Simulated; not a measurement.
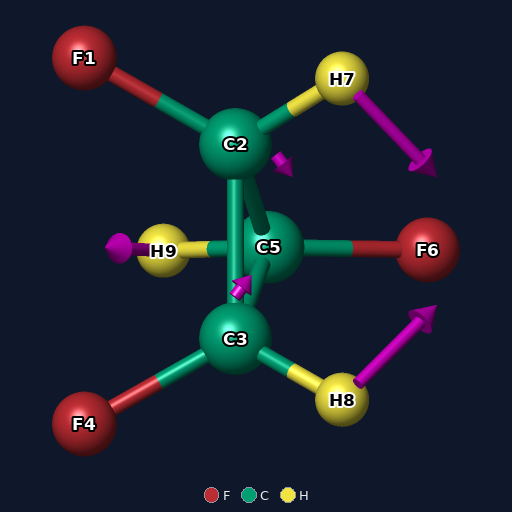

The arrows show one normal mode. Harmonic vibrations computed with RKS PBE0-D4/def2-TZVP at a stationary point of the same level.

**At what wavenumber does it lie?**

1242 cm⁻¹; it is mode 15 of 21 counted from the lowest.

A run of the PBE0-D4/def2-TZVP vibrational analysis behind this (9 atoms in its input) took 1.7 min (wall time) on 4 threads of Arm Neoverse V1. The host was shared, and the program was a development build.
